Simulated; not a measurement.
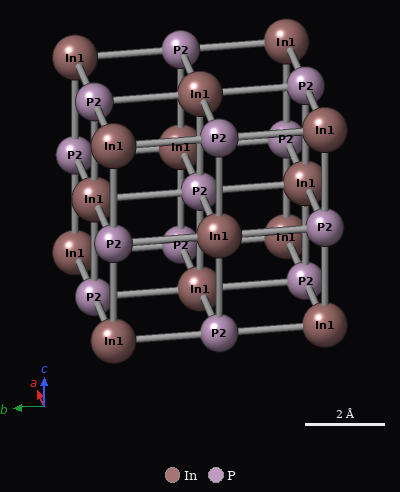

Figure 1. The input geometry (ball-and-stick view of the cell 4 times as large as that of the calculation, set on its symmetry axes, seen at an oblique angle; atoms are numbered from 1 in the order of the input). Near neighbours in the crystal (not all of them lie inside the picture): In has 6 P at 2.75 Å; P has 6 In at 2.75 Å.

## InP: Wannier-function calculation

System: InP (Fm-3m, 2 atoms in the cell).
Method: maximally localised Wannier functions of r2SCAN bands, plane waves, PAW, no spin polarisation.

The structure was built on a prototype by a generator. The geometry comes from this level: r2SCAN. It belongs to a series of runs on one base structure; here: anion s p. Figures and captions count atoms from 1; the log counts them from 0 in places.

**Input**
```yaml
crystal:
  lattice:
    - [0.0, 2.7453630729, 2.7453630729]
    - [2.7453630729, 0.0, 2.7453630729]
    - [2.7453630729, 2.7453630729, 0.0]
  atoms:
    - { symbol: In, position: [0.0, 0.0, 0.0] }
    - { symbol: P, position: [0.5, 0.5, 0.5] }
kpoints:
  mp_grid: { grid: [6, 6, 6] }
  band_path:
    path:
      - [[0.0, 0.0, 0.0], [0.5, 0.0, 0.5], [0.625, 0.25, 0.625]]
      - [[0.375, 0.375, 0.75], [0.0, 0.0, 0.0], [0.5, 0.5, 0.5], [0.5, 0.25, 0.75], [0.5, 0.0, 0.5]]
    npoints: 10
hamiltonian:
  xc: r2scan
scf:
  occupations: { method: fermi_dirac, width: 0.02 }
  n_extra_bands: 6
output:
  forces: false
  stress: false
  eigenvalues: true
  wannier:
    kmesh: [6, 6, 6]
    projections: [{ species: P, l: s, shell: 3 }, { species: P, l: p, shell: 3 }]
    minimise: true
    write_hr: true
    conv_tol: 1.0e-08
    max_iter: 3000
  write_density: true
  write_potential: true
  elf: true
  volumetric_format: npy
```

**File wannier.win**
```
! dft wannier90 interface
! projections by site (counted from 0) and shell: 1 3S, 1 3P
! states of the run's bands (counted from 1): 6-9
! their least projectability: 0.6133
num_bands = 4
num_wann  = 4
num_iter  = 2000
conv_tol = 1e-8
conv_window = 5
guiding_centres = true
write_hr = true

begin unit_cell_cart
Ang
                      0.0             2.7453630729             2.7453630729
             2.7453630729                      0.0             2.7453630729
             2.7453630729             2.7453630729                      0.0
end unit_cell_cart

begin atoms_frac
In                       0.0                      0.0                      0.0
P                        0.5                      0.5                      0.5
end atoms_frac

mp_grid = 6 6 6
```

Command:
```bash
dft run input.yaml --threads 4 --pin off --max-ram 3686MiB --backend cpu --events-out ev --progress --plain --runs-dir out
```

**The program's output**
```
scf.n_extra_bands = 6 over 9 filled bands (N_el = 18.0): the run solves 15 bands
Engine: dft, aarch64-unknown-linux-gnu
Pseudopotentials: kind: paw
Pseudopotential: In, paw, valence charge 13, recommended cutoff 500 eV (meta_gga), In.paw
Pseudopotential: P, paw, valence charge 5, recommended cutoff 500 eV (meta_gga), P.paw
Functional definition: r2SCAN
  parameter k0 = 0.174
  parameter k1 = 0.065
  parameter a1 = 4.9479
  exchange = r2scan_x(k0 = k0, k1 = k1, a1 = a1)
  correlation = r2scan_c
Crystal: 2 atoms, lattice volume = 41.384 Å³
Basis set: ecut = 500 eV, 1067 PW (Γ), exchange–correlation on 120×120×120 points (64 copies of the dense FFT grid, shifted against one another)
Bands: 15, of which v1, the nominal top of the filled ones, is band 9 counted from 1 (8 counted from 0)
Symmetry: 48 space group operations
Space group: Fm-3m (ITA 225), of the structure as read, at distance tolerance 3.5e-5 Å
k-points: 16 of 216
Non-local potential: In, projectors of the file, l = 0: 2, l = 1: 2, l = 2: 2, l = 3: 2
Non-local potential: P, projectors of the file, l = 0: 2, l = 1: 2, l = 2: 2
PAW form: soft (Blöchl's): semilocal exchange-correlation on the pseudo side does not see the compensation charge
PAW frozen core: In, regenerated for the run's functional (the file was generated under x = pbe(κ = 0.804, μ = 0.2195149727645171), c = pbe(β = 0.06672455060314922))
PAW frozen core: P, regenerated for the run's functional (the file was generated under x = pbe(κ = 0.804, μ = 0.2195149727645171), c = pbe(β = 0.06672455060314922))
PAW one-centre angular grid: In, 590 points (default); XC on 289 of its mesh's 2783 points in the sphere
PAW one-centre angular grid: P, 302 points (default); XC on 160 Gauss nodes
Initial density: superposition of atomic densities (neutral atoms: chi_scale 0, normalization atom), corrected by the library's trained network
Initial wavefunctions: pseudopotential atomic-orbital guess
Functional: x = r2scan, c = r2scan; τ floored in thin density (d = 2e-4 eV/Å³)
SCF iter   1: F=—  HF=-6371.169902 eV  |F-HF|=—  |Δ(HF+E_count)|=         —  Δρ=7.38e-3  dr2=2.34e-2  dr2_τ=5.75e-3  ethr=1.77e-3  ⟨swp⟩=6.1  Hψ=1532  notcnv=0
preconditioner: auto → Kerker (q_TF=auto, 2.375 Å⁻¹)  [metal: Δε(μ)=0.044 eV  Ē_g=17.581 eV  σ=0.020 eV  W_gap=0.46  n_scr=14 (ndim 8)  ℏωp=24.5 eV  f_vac=0.000  D(μ)=3.14/eV (n_scr^D=26)]
SCF iter   2: F=—  HF=-6371.182398 eV  |F-HF|=—  |Δ(HF+E_count)|=   1.25e-2  Δρ=2.71e-3  dr2=3.16e-3  dr2_τ=1.30e-4  ethr=1.30e-4  ⟨swp⟩=3.4  Hψ=592  notcnv=0  defer=24
SCF iter   3: F=—  HF=-6371.181656 eV  |F-HF|=—  |Δ(HF+E_count)|=   7.41e-4  Δρ=7.60e-4  dr2=1.99e-4  dr2_τ=3.02e-5  ethr=1.76e-5  ⟨swp⟩=3.2  Hψ=437  notcnv=0  defer=24
SCF iter   4: F=—  HF=-6371.181642 eV  |F-HF|=—  |Δ(HF+E_count)|=   1.42e-5  Δρ=1.57e-4  dr2=7.74e-6  dr2_τ=1.30e-6  ethr=1.11e-6  ⟨swp⟩=2.8  Hψ=385  notcnv=0  defer=24
SCF iter   5: F=—  HF=-6371.181644 eV  |F-HF|=—  |Δ(HF+E_count)|=   2.14e-6  Δρ=4.65e-5  dr2=1.08e-6  dr2_τ=2.98e-8  ethr=4.30e-8  ⟨swp⟩=2.9  Hψ=377  notcnv=0  defer=24
SCF iter   6: F=-6371.181644 eV  HF=-6371.181644 eV  |F-HF|=1.03e-8  |Δ(HF+E_count)|=   1.46e-7  Δρ=9.48e-6  dr2=2.54e-8  dr2_τ=1.00e-8  ethr=5.56e-10  ⟨swp⟩=7.1  Hψ=1126  notcnv=0
SCF 1 converged in 6 iterations: F = -6371.181644 eV  dr2 = 2.54e-8
  greatest PAW one-centre occupation: 0.982 electrons in one spin orbital (limit 2), on the In atom at site 0 (counted from 0), in its partial waves of l = 2
NSCF: frozen V_eff on 62 k-points
NSCF: frozen V_eff on 19 k-points
the Wannier pass solved 19 of the 216 points of its mesh, and has the states at the others by symmetry: states obtained by the crystal's operations at points that were solved too leave a residual of 3.10e-13 eV (read by the count's bands and the next), within 4.17e-6 eV
SCF converged after 6 iterations
Free energy (F): -6371.181644 eV
Harris-Foulkes:  -6371.181644 eV  (|F-HF|=1.03e-8)
Internal energy: -6371.177457 eV  (E = F + TS)
E sigma→0 (E₀):  -6371.179551 eV
Entropy (-TS):   -0.004188 eV (-2.094 meV/atom)
Fermi energy:    9.355710 eV
--- Per-component energies (eV) ---
  E_band       = -16.666935
  E_kinetic    = 312.547773
  E_local      = -1180.193501  (includes V_loc(G=0)·N_el)
  E_nonlocal   = 401.624159
  E_hartree    = 465.872103
  E_xc         = -259.115460
  E_vxc        = -171.171481  (∫ρ·V_xc dr)
  E_paw        = -4760.699678  (= ΣΔE_a)
  E_vpaw       = -321.286847  (= ΣTr[D̂ρ^β])
  E_aug_tail   = 0.000008  (compensation charges beyond the density's cutoff)
  E_vtau       = 10.074489  (kinetic-family band-sum trace: ∫τ·v_τ [+ j·A + Jᵃ·Aᵃ] dr)
  E_ewald      = -1352.087565
  E_core_change = 0.874704  (= ΣΔE_core)
  E_smearing   = -0.004188  (= −TS)
  E_closure    = -0.000000  (closes the sum)
  Σ components = -6371.181644   (vs F -6371.181644, Δ=0.00e0)
--- Band table (eV; the first three rows and the last of 16) ---
  k-point 0: bands = ["-5.3310", "-5.3310", "-5.3045", "-5.3045", "-5.3045", "-3.3014", "9.0673", "9.0673", "9.0673", "10.6719", "16.9363", "16.9363", "16.9363", "18.6963", "18.6963"]
  k-point 1: bands = ["-5.3477", "-5.3477", "-5.3060", "-5.2841", "-5.2841", "-2.9361", "6.7333", "9.1364", "9.1364", "12.3703", "15.7277", "15.9767", "15.9767", "17.9088", "17.9088"]
  k-point 2: bands = ["-5.3860", "-5.3860", "-5.3130", "-5.2379", "-5.2379", "-1.9365", "3.9627", "9.3586", "9.3586", "12.6601", "13.9609", "13.9609", "15.4079", "19.4050", "19.6262"]
  k-point 15: bands = ["-5.6420", "-5.3217", "-5.3208", "-5.2306", "-5.1805", "0.1895", "4.6886", "4.8816", "5.9912", "10.6712", "15.1359", "16.1533", "18.3335", "21.0272", "22.6657"]
Wannier search: line search 1 of at most 3000: gauge-dependent spread (as the search counts it) 3.5559079 Å², largest recent change 2.9e-1 Å² and fall left 1.3e-3 Å² against conv_tol 1.0e-8 Å², 0 stops escaped
```

**File rho_z.tsv**
```
# z_ang	rho[e/angstrom^3]
# format = dft-planar-average/11
# lattice	0.000000000	2.745363073	2.745363073
# lattice	2.745363073	0.000000000	2.745363073
# lattice	2.745363073	2.745363073	0.000000000
# sites	2
# site	49	0.000000000	0.000000000	0.000000000
# site	15	2.745363073	2.745363073	2.745363073
0.000000	9.274691e-1
0.129418	8.951907e-1
0.258835	8.073300e-1
0.388253	6.864640e-1
0.517671	5.590858e-1
0.647088	4.470514e-1
0.776506	3.633127e-1
0.905924	3.109940e-1
1.035341	2.848203e-1
1.164759	2.747572e-1
1.294177	2.708602e-1
1.423594	2.670096e-1
1.553012	2.615857e-1
1.682430	2.557605e-1
1.811847	2.514244e-1
1.941265	2.498527e-1
2.070683	2.514244e-1
2.200100	2.557605e-1
2.329518	2.615857e-1
2.458935	2.670096e-1
2.588353	2.708602e-1
2.717771	2.747572e-1
2.847188	2.848203e-1
2.976606	3.109940e-1
3.106024	3.633127e-1
3.235441	4.470514e-1
3.364859	5.590858e-1
3.494277	6.864640e-1
3.623694	8.073300e-1
3.753112	8.951907e-1
```

**File v_z.tsv**
```
# z_ang	v_es[eV]	v_tot[eV]
# format = dft-planar-average/11
# xc	r2scan
# density_cutoff_ev	2000
# datasets	In=:simpson_from_first_knot:soft:shift=0	P=:simpson_from_first_knot:soft:shift=0
# lattice	0.000000000	2.745363073	2.745363073
# lattice	2.745363073	0.000000000	2.745363073
# lattice	2.745363073	2.745363073	0.000000000
# sites	2
# site	49	0.000000000	0.000000000	0.000000000
# site	15	2.745363073	2.745363073	2.745363073
0.000000	2.065827e0	-9.879470e0
0.129418	2.167125e0	-9.796616e0
0.258835	2.473761e0	-9.473122e0
0.388253	2.984752e0	-8.855883e0
0.517671	3.676957e0	-7.979332e0
0.647088	4.491100e0	-6.883753e0
0.776506	5.333282e0	-5.730303e0
0.905924	6.036387e0	-4.801647e0
1.035341	6.373665e0	-4.343839e0
1.164759	6.188272e0	-4.479675e0
1.294177	5.502984e0	-5.131671e0
1.423594	4.550534e0	-6.037726e0
1.553012	3.610672e0	-6.958266e0
1.682430	2.856798e0	-7.737655e0
1.811847	2.380827e0	-8.247888e0
1.941265	2.219220e0	-8.423376e0
2.070683	2.380827e0	-8.247888e0
2.200100	2.856798e0	-7.737655e0
2.329518	3.610672e0	-6.958266e0
2.458935	4.550534e0	-6.037726e0
2.588353	5.502984e0	-5.131671e0
2.717771	6.188272e0	-4.479675e0
2.847188	6.373665e0	-4.343839e0
2.976606	6.036387e0	-4.801647e0
3.106024	5.333282e0	-5.730303e0
3.235441	4.491100e0	-6.883753e0
3.364859	3.676957e0	-7.979332e0
3.494277	2.984752e0	-8.855883e0
3.623694	2.473761e0	-9.473122e0
3.753112	2.167125e0	-9.796616e0
```

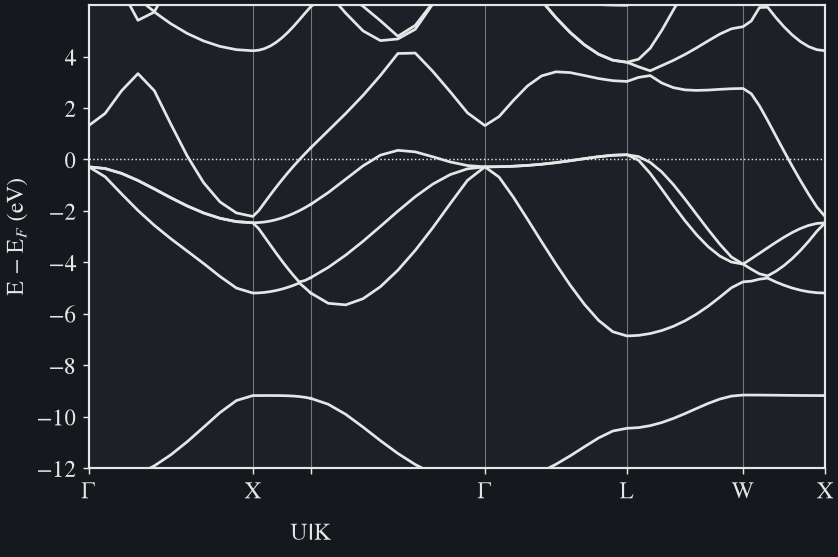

Figure 2. Band structure along Γ–X–U|K–Γ–L–W–X, with energies from the Fermi level. Bands cross the Fermi level: a metal at this level of theory.

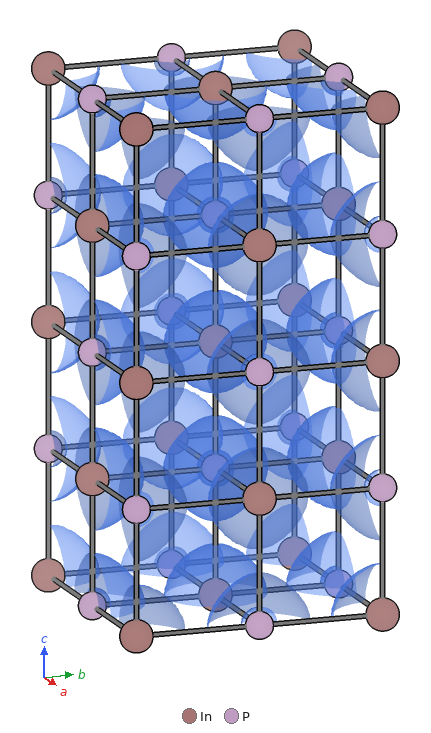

Figure 3. Isosurface of the valence electron density at 0.4 e/Å³ (blue), seen slightly off an axis. Sticks mark near contacts. The outline is the cell set on symmetry axes. At this value the density breaks into separate islands; it holds about 70 % of the electrons treated as valence (semicore included). It is pinched off along the In–P (2.75 Å) contacts. On the grid the lowest density along these lines, outside the cores, is 0.31 e/Å³ (In–P, 2.75 Å). In a PAW calculation such maps are meaningful between the atoms, not at the nuclei.

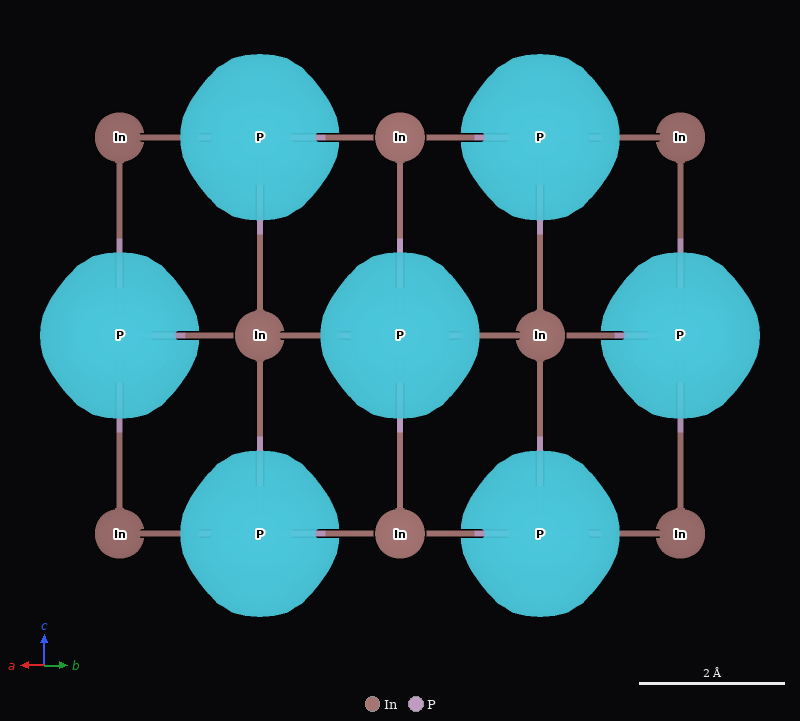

Figure 4. Isosurface of the electron localisation function at 0.75 (cyan), seen along [110]. Only the valence region is drawn (cores and ρ < 0.01 e/Å³ removed). Sticks mark near contacts. The outline is the cell set on symmetry axes. Profiles from the grid: In–P (2.75 Å): the ELF is about 0.50 at the midpoint.

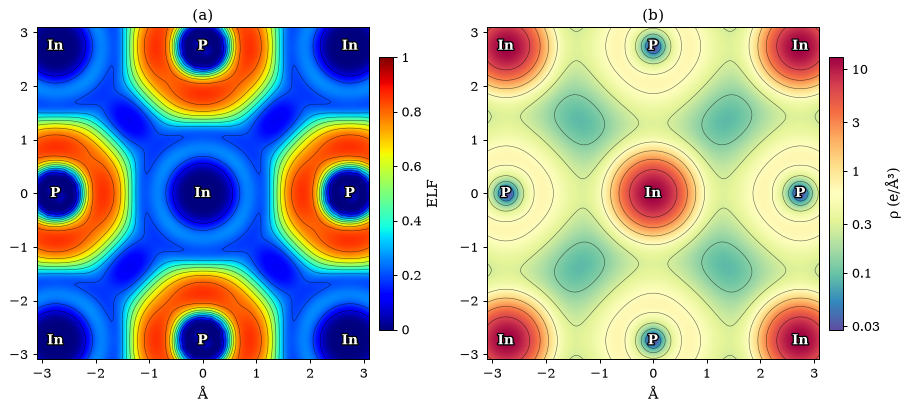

Figure 5. (a) ELF; (b) valence pseudo-density on the (010) plane of the conventional cell. Atoms in the plane: In and P. In–P (2.75 Å): ρ at the midpoint is about 0.31 e/Å³; the ELF is about 0.50 at the midpoint. Away from the nuclei the density in this plane falls to 0.09 e/Å³ at its lowest.

**Key numbers**

| quantity | value |
| --- | --- |
| outcome | converged |
| space group (tolerance 0.01 Å) | Fm-3m (225) |
| electrons treated | 18 |
| free energy | −6371.1816 eV |
| total spread of the Wannier functions | 11.080 Å² |
| Fermi energy | 9.356 eV |
| band gap | none (metallic) |
| hardware | 4 threads of Arm Neoverse V2, 256 GiB of memory available, shared host |
| wall time | 1.7 s (CPU time 5.2 s) |
| peak memory | 0.39 GiB |

**Remarks**

Warnings of the run: the eigensolver left some states unconverged.
